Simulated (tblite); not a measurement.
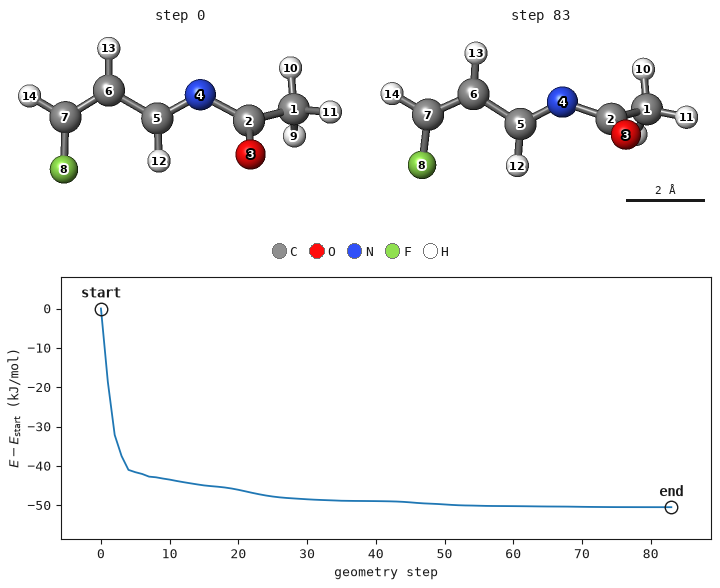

First and last geometry of a relaxation of C$_{5}$H$_{6}$FNO, with the history of the run. A ball-and-stick model, seen at a tilt.

Method: GFN2-xTB geometry optimisation, gas phase (tblite). 

> Read the history and describe the run.

It converged. O3 moves most after the best rigid fit: 0.78 Å. Largest moves by element: O 0.78 Å, H 0.48 Å, F 0.39 Å, C 0.28 Å, N 0.26 Å. Near-neighbour distances that change, for instance: C2–N4 1.432 → 1.360 Å, C2–O3 1.262 → 1.207 Å, C1–H11 1.130 → 1.086 Å, C1–C2 1.484 → 1.516 Å. Bond angles that change, for instance: C2–N4–C5 123.4° → 134.5°, C1–C2–N4 122.5° → 112.1°, O3–C2–N4 114.9° → 123.4°. Among other motions, groups turn about C1–C2 by about 30°, C2–N4 by about 25°. Over 83 geometry steps the energy falls by 50.5 kJ/mol. Cost: 0.43 s on 1 thread of Arm Neoverse V1, with other jobs on the host.

| step | E − E(0), kJ/mol |
| --- | --- |
| 0 | 0.00 |
| 1 | -18.63 |
| 2 | -32.14 |
| 3 | -37.50 |
| 4 | -41.01 |
| 5 | -41.60 |
| 6 | -42.06 |
| 7 | -42.73 |
| 8 | -42.90 |
| 9 | -43.22 |
| 10 | -43.49 |
| 14 | -44.71 |
| 18 | -45.49 |
| 22 | -46.85 |
| 25 | -47.79 |
| 29 | -48.38 |
| 33 | -48.73 |
| 37 | -48.91 |
| 41 | -48.98 |
| 45 | -49.27 |
| 48 | -49.61 |
| 52 | -50.01 |
| 56 | -50.17 |
| 60 | -50.24 |
| 64 | -50.31 |
| 68 | -50.36 |
| 71 | -50.43 |
| 75 | -50.48 |
| 79 | -50.49 |
| 83 | -50.50 |
